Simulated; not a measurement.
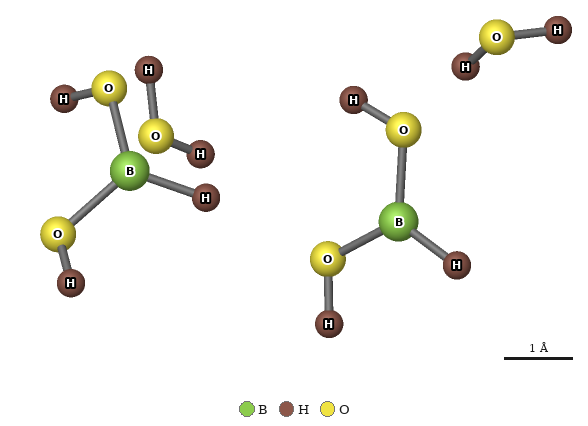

Two geometries of BH₅O₃ (started from a transition state, displaced along its imaginary mode), drawn at one scale. One is the start of a relaxation, the other its converged end. Style: ball-and-stick. Shown from a free direction.

Computed with an electronic-structure code, RKS PBE0-D4/def2-TZVP. Settings: force threshold 0.005 eV/Å; at most 200 steps.

### Which of the two is the end point?

The right one is the relaxed one. Over 34 accepted moves (37 points after the start) the energy falls by 41.5 kcal/mol. The largest force component goes from 12 to 0.0038 eV/Å. The line search rejected the trial steps at points 8, 11, 15 of the run, counted from 0. An H atom moves most after the best rigid fit: 2.15 Å. Largest moves by element: H 2.15 Å, O 1.69 Å, B 0.86 Å. Among the contacts that change: B–H 1.604 → 4.176 Å, B–O 1.741 → 3.837 Å, H–O 0.829 → 0.959 Å, B–O 1.415 → 1.358 Å. Among the angles between lasting bonds that change: H–O–H 114.5° → 104.9°, H–B–O 119.2° → 123.2°, O–B–O 115.4° → 118.7°. Cost: 52 s on 4 threads of Intel Xeon Platinum 8259CL @ 2.50GHz (shared host).
